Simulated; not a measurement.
# Layer-resolved density of states of O/Al(110)

The density of states of O/Al(110), projected onto the atoms of each layer (PBE, 4 × 5 k-points in the plane). Symbols along the top name the layers, the dashed line is the Fermi level. The brightest or darkest 1 % of values share one colour.

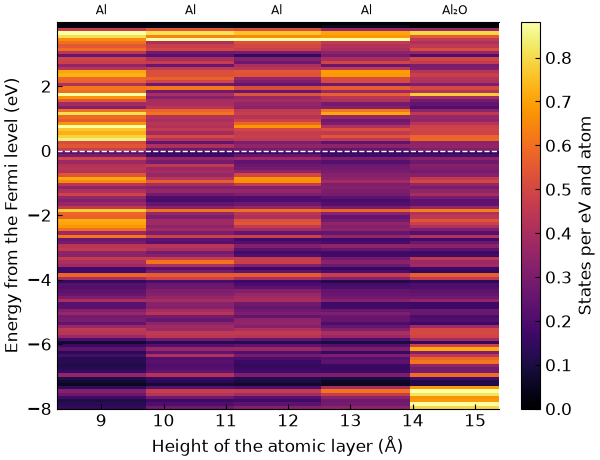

Within 1 eV of the Fermi level the Al layer at 9.0 Å has the most states, 0.57 per eV and atom, and the Al layer at 13.3 Å the fewest, 0.33. There is one O atom to 23.2 Å² of surface. O sits on the upper face alone. The lower face is bare.

Values given without a source come from calculations.

The run (relaxation of atoms and DOS, PBE, Al10O, 22 atoms, k-mesh 4×5×1, cutoff 420 eV) took 5.7 min on 4 threads of Arm Neoverse N1, shared host.
